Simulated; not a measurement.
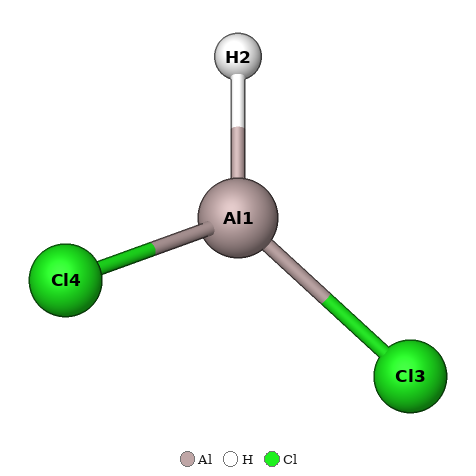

Harmonic vibrations computed with RKS PBE0-D4/def2-TZVP at a stationary point of the same level.

> How many imaginary frequencies does it have?

A minimum: no imaginary frequency, and the lowest mode lies at 160 cm⁻¹.

> List the wavenumbers.

6 modes: 160, 451, 482, 585, 658, 2012 cm⁻¹.

Cost: the PBE0-D4/def2-TZVP vibrational analysis behind this (4 atoms in its input) needed 6 s of wall time on 4 threads of Arm Neoverse V1. The host was shared with other jobs. The program was a development build.
